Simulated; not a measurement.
# Band structure of GeH

A single layer of GeH with a hexagonal cell, 3.8 Å from its lowest to its highest nuclei, with a = 4.043 Å in the plane. The bands below were taken from a PBE calculation by the program (a plane-wave cutoff of 420 eV and 6 × 6 × 1 k-points). Dots are the computed points. Zero is the top of the valence band.

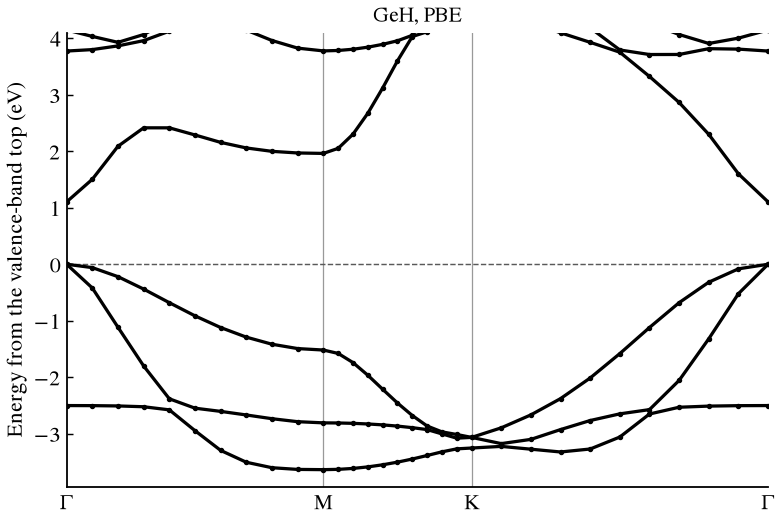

## Exercises

1. Where on the path does the valence band peak?
2. Where does the lowest empty state lie?
3. Is the gap on this path direct, and how large is it?

## Answers

1. At Γ.
2. At Γ.
3. Direct, 1.10 eV.

PBE as a rule gives too small a gap, so the measured one is probably larger. The run leaves out spin–orbit coupling, which splits some of these bands by up to a few tenths of an eV.

Measured cost: 1.2 s on 4 threads of AMD EPYC 9R45 (Zen 5), shared host (SCF and bands, PBE, GeH, 4 atoms, k-mesh 6×6×1, cutoff 420 eV).
